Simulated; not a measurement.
**Molecular dynamics, with input and output: CH3ClN2OSi (part 2 of 3)**

Continued. System: CH3ClN2OSi. Method: UKS BLYP-D4/STO-3G. One setting was made poor on purpose. It belongs to a series of runs on one base structure; here: dynamics from the start.

Geometry of the input (Å):
```
N  1.1312  -1.8294  0.9588
C  0.5498  -0.7858  0.3958
N  0.3881  -0.3880  -0.9755
Si -0.3001  0.8736  0.0334
O  -1.8968  1.3846  -0.3537
Cl 0.7433  2.7307  0.0986
H  1.0117  -1.7328  2.0309
H  0.8934  -0.7909  -1.8152
H  -2.4323  0.4918  -0.3902
```

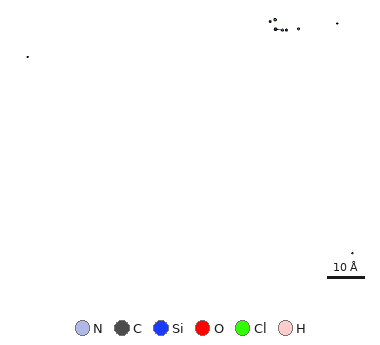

Figure 1. The geometry at step 13 of the log (ball-and-stick view, seen at a tilt).

### Trajectory as extended XYZ, continued
```
9
Properties=species:S:1:pos:R:3:forces:R:3 step=2 time_fs=8.0 energy=-26196.60185 temperature=1946.5
N     1.1108   -1.7869    0.9406    1.3626  -3.7584   5.5226
C     0.5965   -0.7755    0.3756   -1.9244   2.8620  -0.1953
N     0.3773   -0.3859   -0.9855   -4.3497   4.2735   8.1607
Si   -0.2945    0.8710    0.0187    0.1968  -0.4847   0.0500
O    -1.9009    1.3837   -0.3454   -2.0241  -3.1752  -0.1302
Cl    0.7456    2.7160    0.1064    0.1174   0.1890  -0.0577
H     0.9084   -1.8460    2.6033    0.4189   0.6720  -4.7343
H     0.7406   -0.6896   -1.7572    4.3701  -3.8016  -8.7205
H    -2.4683    0.3622   -0.3828    1.8325   3.2235   0.1047
9
Properties=species:S:1:pos:R:3:forces:R:3 step=3 time_fs=12.0 energy=-26188.14806 temperature=42913.3
N     1.1187   -1.8072    0.9623   -0.4554   0.0068   5.0516
C     0.5958   -0.7386    0.3734    0.6041  -2.0632   1.9041
N     0.3285   -0.3403   -0.9140    1.4036  -2.6539  -4.5399
Si   -0.2919    0.8688    0.0130   -2.8978   5.0017   1.4851
O    -1.9193    1.3559   -0.3424   23.0847  38.2570   2.3325
Cl    0.7474    2.7097    0.1099    0.0522   0.1477   0.1683
H     0.8734   -1.7713    2.5247    0.6679   0.1686  -5.0634
H     1.2941   -1.1988   -2.9739   -0.2778   0.2492   0.6058
H    -2.2544    0.7301   -0.3685  -22.1816 -39.1139  -1.9441
9
Properties=species:S:1:pos:R:3:forces:R:3 step=4 time_fs=16.0 energy=-26181.41234 temperature=230067.4
N     1.1216   -1.8274    1.0396   14.3628 -10.1291 -60.1033
C     0.6030   -0.7283    0.3956    1.3050  -3.5400   0.3016
N     0.2951   -0.3240   -0.8925    2.0536  -3.7933  -3.4988
Si   -0.3055    0.8941    0.0154   -1.4536   3.5370   2.8585
O    -1.7149    1.6972   -0.3168   -1.6348   0.1554  -0.1776
Cl    0.7495    2.7041    0.1141    0.9802   1.0158   0.2625
H     0.9408   -1.6708    1.6709  -15.6095  12.7502  60.3478
H     1.8054   -1.6701   -4.0984   -0.0040   0.0038   0.0093
H    -5.4312   -4.8920   -0.6506    0.0002   0.0002   0.0000
9
Properties=species:S:1:pos:R:3:forces:R:3 step=5 time_fs=20.0 energy=-26184.55029 temperature=473542.8
N     1.2828   -1.9593    0.4545   -0.1878   0.4120   1.7128
C     0.6269   -0.7634    0.4218    0.8317  -1.4198  -0.7484
N     0.2843   -0.3495   -0.9097    0.3152  -1.2884  -3.2503
Si   -0.3271    0.9388    0.0335   -0.9679   0.3460   2.1470
O    -1.5264    2.0400   -0.2930   -2.3400   0.1498  -0.3097
Cl    0.7558    2.7029    0.1195    2.3493   1.7999   0.4472
H    -1.3824    0.3820   10.0596    0.0000   0.0000  -0.0001
H     2.3160   -2.1407   -5.2213   -0.0006   0.0005   0.0014
H    -8.6078  -10.5140   -0.9328    0.0000   0.0000   0.0000
9
Properties=species:S:1:pos:R:3:forces:R:3 step=6 time_fs=24.0 energy=-26182.79360 temperature=471593.7
N     1.4419   -2.0866   -0.1117   -1.4110   2.3913   2.1988
C     0.6615   -0.8169    0.4384    0.7909  -1.3987  -3.5546
N     0.2770   -0.3891   -0.9626   -0.2627   0.1692   1.0464
Si   -0.3540    0.9854    0.0634   -0.9254  -2.0717  -0.4545
O    -1.3604    2.3842   -0.2721   -2.1903  -1.4513   0.0271
Cl    0.7724    2.7095    0.1269    3.9986   2.3611   0.7364
H    -3.7055    2.4350   18.4482    0.0000   0.0000   0.0000
H     2.8266   -2.6113   -6.3440   -0.0002   0.0002   0.0005
H   -11.7843  -16.1360   -1.2149    0.0000   0.0000   0.0000
9
Properties=species:S:1:pos:R:3:forces:R:3 step=7 time_fs=28.0 energy=-26180.30114 temperature=469009.9
N     1.5854   -2.1876   -0.6537   -1.5956   2.4619   1.9392
C     0.7063   -0.8882    0.4092   -0.1087  -0.2078  -5.7333
N     0.2668   -0.4269   -1.0040    0.6453  -0.3834   4.3308
Si   -0.3860    1.0206    0.0909   -1.7219  -0.8446  -1.2246
O    -1.2156    2.7145   -0.2510   -3.0134  -2.9773  -0.2665
Cl    0.8064    2.7265    0.1374    5.7944   1.9511   0.9541
H    -6.0286    4.4879   26.8367    0.0000   0.0000   0.0000
H     3.3371   -3.0818   -7.4666   -0.0001   0.0001   0.0002
H   -14.9609  -21.7579   -1.4970    0.0000   0.0000   0.0000
9
Properties=species:S:1:pos:R:3:forces:R:3 step=8 time_fs=32.0 energy=-26179.22885 temperature=468050.3
N     1.7114   -2.2615   -1.1743   -0.2303   0.3798   1.0549
C     0.7497   -0.9623    0.3065   -1.1668   0.6415  -7.6315
N     0.2637   -0.4689   -0.9977    1.8389  -0.5816   6.4649
Si   -0.4274    1.0513    0.1115   -3.4463   0.0296   0.5240
O    -1.0998    3.0160   -0.2325   -0.5151  -2.4076  -0.5804
Cl    0.8656    2.7519    0.1521    3.5197   1.9383   0.1680
H    -8.3518    6.5408   35.2253    0.0000   0.0000   0.0000
H     3.8476   -3.5523   -8.5892   -0.0001   0.0000   0.0002
H   -18.1374  -27.3799   -1.7791    0.0000   0.0000   0.0000
9
Properties=species:S:1:pos:R:3:forces:R:3 step=9 time_fs=36.0 energy=-26180.05915 temperature=468394.7
N     1.8349   -2.3312   -1.6832    0.1631  -0.2098   0.1157
C     0.7779   -1.0279    0.1055    0.9496  -1.1993   0.0066
N     0.2809   -0.5174   -0.9201   -0.9655   2.6147   0.2076
Si   -0.4878    1.0819    0.1351   -1.9156  -0.0958   0.0719
O    -0.9890    3.2943   -0.2195    0.1604  -1.8966  -0.4280
Cl    0.9401    2.7857    0.1675    1.6081   0.7868   0.0261
H   -10.6749    8.5938   43.6138    0.0000   0.0000   0.0000
H     4.3581   -4.0228   -9.7117    0.0000   0.0000   0.0001
H   -21.3140  -33.0019   -2.0613    0.0000   0.0000   0.0000
9
Properties=species:S:1:pos:R:3:forces:R:3 step=10 time_fs=40.0 energy=-26178.04961 temperature=468407.5
N     1.9601   -2.4031   -2.1909    0.0277  -0.0356   0.0491
C     0.8185   -1.1091   -0.0954   13.1582 -14.5112  17.1970
N     0.2875   -0.5370   -0.8402  -13.6081  16.4809 -16.2661
Si   -0.5587    1.1121    0.1591   -0.0008   0.5230  -0.8302
O    -0.8767    3.5544   -0.2107    0.1117  -2.0724  -0.1814
Cl    1.0216    2.8230    0.1831    0.3112  -0.3847   0.0316
H   -12.9980   10.6467   52.0024    0.0000   0.0000   0.0000
H     4.8686   -4.4933  -10.8343    0.0000   0.0000   0.0001
H   -24.4905  -38.6238   -2.3434    0.0000   0.0000   0.0000
9
Properties=species:S:1:pos:R:3:forces:R:3 step=11 time_fs=44.0 energy=-26177.42030 temperature=470331.3
N     2.0856   -2.4755   -2.6980   -0.0635   0.0652   0.1575
C     1.0281   -1.3767   -0.0753   -5.5671   6.3564  -5.7228
N     0.1441   -0.3750   -0.9396    4.7077  -3.9495   6.8581
Si   -0.6296    1.1451    0.1785    1.2730  -0.0137  -1.2312
O    -0.7632    3.7944   -0.2037    0.1369  -1.7379  -0.0695
Cl    1.1045    2.8586    0.1988   -0.4870  -0.7205   0.0078
H   -15.3212   12.6996   60.3909    0.0000   0.0000   0.0000
H     5.3791   -4.9638  -11.9568    0.0000   0.0000   0.0001
H   -27.6670  -44.2458   -2.6255    0.0000   0.0000   0.0000
9
Properties=species:S:1:pos:R:3:forces:R:3 step=12 time_fs=48.0 energy=-26174.24011 temperature=466863.3
N     2.2104   -2.5471   -3.2034   -0.0362   0.0362   0.0978
C     1.1662   -1.5626   -0.1287   -4.2051   5.0077  -3.1814
N     0.0526   -0.2566   -0.9634    3.0497  -2.3553   4.8421
Si   -0.6935    1.1781    0.1912    2.0250  -0.5932  -1.7531
O    -0.6485    4.0177   -0.1973    0.4487  -1.4384   0.1237
Cl    1.1853    2.8911    0.2145   -1.2821  -0.6570  -0.1291
H   -17.6443   14.7526   68.7795    0.0000   0.0000   0.0000
H     5.8895   -5.4343  -13.0793    0.0000   0.0000   0.0000
H   -30.8436  -49.8678   -2.9076    0.0000   0.0000   0.0000
9
Properties=species:S:1:pos:R:3:forces:R:3 step=13 time_fs=52.0 energy=-26172.91139 temperature=465325.2
N     2.3349   -2.6184   -3.7077   -0.0125   0.0118   0.0340
C     1.2502   -1.6842   -0.2231   -3.2204   3.9410  -1.7473
N    -0.0053   -0.1641   -0.9338    1.9648  -1.3026   3.5902
Si   -0.7463    1.2078    0.1942    2.3192  -1.0210  -1.8463
O    -0.5294    4.2271   -0.1897    0.8161  -1.2632   0.2338
Cl    1.2605    2.9207    0.2296   -1.8672  -0.3660  -0.2644
H   -19.9674   16.8055   77.1680    0.0000   0.0000   0.0000
H     6.4000   -5.9048  -14.2018    0.0000   0.0000   0.0000
H   -34.0201  -55.4897   -3.1898    0.0000   0.0000   0.0000
9
Properties=species:S:1:pos:R:3:forces:R:3 step=14 time_fs=56.0 energy=-26172.34064 temperature=464667.4
N     2.4592   -2.6895   -4.2117   -0.0048   0.0044   0.0128
C     1.2930   -1.7553   -0.3398   -2.7731   3.4759  -1.0166
N    -0.0417   -0.0858   -0.8647    1.6564  -1.2345   2.5810
Si   -0.7863    1.2319    0.1870    2.2192  -0.9572  -1.5201
O    -0.4025    4.4243   -0.1799    1.0699  -1.2805   0.2916
Cl    1.3275    2.9488    0.2436   -2.1675  -0.0081  -0.3488
H   -22.2906   18.8584   85.5566    0.0000   0.0000   0.0000
H     6.9105   -6.3753  -15.3243    0.0000   0.0000   0.0000
H   -37.1967  -61.1117   -3.4719    0.0000   0.0000   0.0000
9
Properties=species:S:1:pos:R:3:forces:R:3 step=15 time_fs=60.0 energy=-26172.12855 temperature=464421.1
N     2.5834   -2.7606   -4.7155   -0.0022   0.0020   0.0062
C     1.3001   -1.7817   -0.4696   -2.6262   3.3763  -0.5424
N    -0.0598   -0.0211   -0.7672    1.9454  -1.9853   1.4442
Si   -0.8141    1.2507    0.1715    1.6928  -0.3892  -0.8372
O    -0.2652    4.6091   -0.1672    1.2183  -1.3961   0.3276
Cl    1.3851    2.9767    0.2561   -2.2281   0.3922  -0.3985
H   -24.6137   20.9114   93.9451    0.0000   0.0000   0.0000
H     7.4209   -6.8458  -16.4468    0.0000   0.0000   0.0000
H   -40.3732  -66.7337   -3.7540    0.0000   0.0000   0.0000
9
Properties=species:S:1:pos:R:3:forces:R:3 step=16 time_fs=64.0 energy=-26172.12764 temperature=464430.2
N     2.7076   -2.8316   -5.2192   -0.0012   0.0010   0.0034
C     1.2735   -1.7647   -0.6064   -2.7180   3.6070  -0.1066
N    -0.0565    0.0217   -0.6537    2.6903  -3.3502   0.2328
Si   -0.8327    1.2674    0.1514    0.8832   0.5030  -0.0596
O    -0.1162    4.7805   -0.1514    1.2776  -1.5492   0.3502
Cl    1.4330    3.0064    0.2668   -2.1318   0.7884  -0.4202
H   -26.9368   22.9643  102.3337    0.0000   0.0000   0.0000
H     7.9314   -7.3163  -17.5693    0.0000   0.0000   0.0000
H   -43.5498  -72.3556   -4.0361    0.0000   0.0000   0.0000
9
Properties=species:S:1:pos:R:3:forces:R:3 step=17 time_fs=68.0 energy=-26172.49368 temperature=464855.5
N     2.8318   -2.9026   -5.7229   -0.0006   0.0006   0.0018
C     1.2120   -1.7013   -0.7445   -3.0393   4.2182   0.4882
N    -0.0235    0.0276   -0.5377    3.1894  -4.3028  -0.5396
Si   -0.8464    1.2869    0.1310    0.5949   0.7016   0.1109
O     0.0451    4.9369   -0.1322    1.2542  -1.7042   0.3593
Cl    1.4717    3.0396    0.2758   -1.9985   1.0867  -0.4207
H   -29.2600   25.0172  110.7222    0.0000   0.0000   0.0000
H     8.4419   -7.7868  -18.6918    0.0000   0.0000   0.0000
H   -46.7263  -77.9776   -4.3183    0.0000   0.0000   0.0000
9
Properties=species:S:1:pos:R:3:forces:R:3 step=18 time_fs=72.0 energy=-26173.50583 temperature=465977.5
N     2.9560   -2.9737   -6.2265   -0.0004   0.0003   0.0009
C     1.1115   -1.5839   -0.8764   -3.6071   5.3028   1.5176
N     0.0445   -0.0139   -0.4276    2.7903  -4.0502  -1.0203
Si   -0.8568    1.3102    0.1112    1.6157  -0.6225  -0.4359
O     0.2186    5.0769   -0.1096    1.1297  -1.7872   0.3461
Cl    1.5016    3.0774    0.2828   -1.9282   1.1569  -0.4084
H   -31.5831   27.0702  119.1108    0.0000   0.0000   0.0000
H     8.9523   -8.2573  -19.8143    0.0000   0.0000   0.0000
H   -49.9029  -83.5996   -4.6004    0.0000   0.0000   0.0000
9
Properties=species:S:1:pos:R:3:forces:R:3 step=19 time_fs=76.0 energy=-26175.41972 temperature=468145.6
N     3.0802   -3.0447   -6.7302   -0.0002   0.0001   0.0004
C     0.9644   -1.3979   -0.9886   -4.4643   7.0522   3.5773
N     0.1435   -0.1003   -0.3289    2.6987  -4.4989  -2.8270
Si   -0.8583    1.3301    0.0890    2.9559  -1.6273  -0.6506
O     0.4029    5.1996   -0.0836    0.8561  -1.6323   0.2876
Cl    1.5231    3.1203    0.2882   -2.0462   0.7062  -0.3877
H   -33.9063   29.1231  127.4993    0.0000   0.0000   0.0000
H     9.4628   -8.7278  -20.9368    0.0000   0.0000   0.0000
H   -53.0794  -89.2215   -4.8825    0.0000   0.0000   0.0000
9
Properties=species:S:1:pos:R:3:forces:R:3 step=20 time_fs=80.0 energy=-26178.12664 temperature=470086.5
N     3.2044   -3.1157   -7.2339   -0.0001   0.0001   0.0002
C     0.7598   -1.1213   -1.0549   -1.0954   2.0316   2.0023
N     0.2723   -0.2363   -0.2613   -0.6340   0.4385  -1.5911
Si   -0.8436    1.3410    0.0632    3.2923  -1.2213  -0.2628
O     0.5955    5.3066   -0.0548    0.6466  -1.5461   0.2470
Cl    1.5357    3.1663    0.2918   -2.2094   0.2972  -0.3956
H   -36.2294   31.1760  135.8879    0.0000   0.0000   0.0000
H     9.9733   -9.1982  -22.0593    0.0000   0.0000   0.0000
H   -56.2559  -94.8435   -5.1646    0.0000   0.0000   0.0000
9
Properties=species:S:1:pos:R:3:forces:R:3 step=21 time_fs=84.0 energy=-26172.97235 temperature=473431.3
N     3.3286   -3.1867   -7.7375   -0.0001   0.0000   0.0001
C     0.5412   -0.8185   -1.0954    7.6606 -22.4923 -42.2987
N     0.3941   -0.3674   -0.2113   -9.4871  25.0107  42.2062
Si   -0.8108    1.3453    0.0360    3.3901  -1.2203   0.2549
O     0.7944    5.3987   -0.0236    0.5648  -1.7613   0.2522
Cl    1.5387    3.2136    0.2937   -2.1284   0.4633  -0.4146
H   -38.5525   33.2290  144.2764    0.0000   0.0000   0.0000
H    10.4837   -9.6687  -23.1818    0.0000   0.0000   0.0000
H   -59.4325 -100.4654   -5.4467    0.0000   0.0000   0.0000
9
Properties=species:S:1:pos:R:3:forces:R:3 step=22 time_fs=88.0 energy=-26172.31558 temperature=489636.7
N     3.4528   -3.2577   -8.2412    0.0000   0.0000   0.0000
C     0.4211   -0.8049   -1.6796   -0.3174   1.9569   5.1881
N     0.4114   -0.2230    0.3039   -2.3681   1.8470  -5.3456
Si   -0.7593    1.3428    0.0101    3.6069  -2.9622   0.2780
O     0.9987    5.4738    0.0099    0.4741  -2.1099   0.2711
Cl    1.5325    3.2628    0.2938   -1.3954   1.2682  -0.3916
H   -40.8757   35.2819  152.6650    0.0000   0.0000   0.0000
H    10.9942  -10.1392  -24.3043    0.0000   0.0000   0.0000
H   -62.6090 -106.0874   -5.7289    0.0000   0.0000   0.0000
9
Properties=species:S:1:pos:R:3:forces:R:3 step=23 time_fs=92.0 energy=-26170.27451 temperature=486685.0
N     3.5770   -3.3287   -8.7448    0.0000   0.0000   0.0000
C     0.2968   -0.7659   -2.1966   -0.2789   0.8634   1.3268
N     0.4025   -0.0582    0.7597   -1.7846   2.1849  -1.8749
Si   -0.6880    1.3240   -0.0142    2.9052  -2.1540   0.6762
O     1.2076    5.5285    0.0462    0.2677  -2.2567   0.2375
Cl    1.5201    3.3176    0.2921   -1.1094   1.3624  -0.3656
H   -43.1988   37.3348  161.0535    0.0000   0.0000   0.0000
H    11.5047  -10.6097  -25.4268    0.0000   0.0000   0.0000
H   -65.7856 -111.7094   -6.0110    0.0000   0.0000   0.0000
9
Properties=species:S:1:pos:R:3:forces:R:3 step=24 time_fs=96.0 energy=-26169.82864 temperature=486078.4
N     3.7012   -3.3998   -9.2485    0.0000   0.0000   0.0000
C     0.1690   -0.7159   -2.6966   -0.1644   0.5234   0.7142
N     0.3739    0.1306    1.1950   -1.6144   2.0324  -2.1632
Si   -0.6008    1.2934   -0.0347    2.6044  -1.5872   1.5654
O     1.4190    5.5614    0.0846    0.0216  -2.2349   0.1887
Cl    1.5029    3.3784    0.2889   -0.8471   1.2664  -0.3051
H   -45.5219   39.3878  169.4421    0.0000   0.0000   0.0000
H    12.0151  -11.0802  -26.5492    0.0000   0.0000   0.0000
H   -68.9621 -117.3313   -6.2931    0.0000   0.0000   0.0000
```

The BLYP-D4/STO-3G dynamics run behind this (9 atoms in its input) took 6 min of wall time on one thread of Intel Xeon 6975P-C (Granite Rapids), with a peak memory of 0.14 GiB. The command was `dft run input.yaml --threads 1 --pin off --max-ram 2048MiB --backend cpu --events-out ev --progress --plain --runs-dir out`. The host was shared, and the program was a development build.
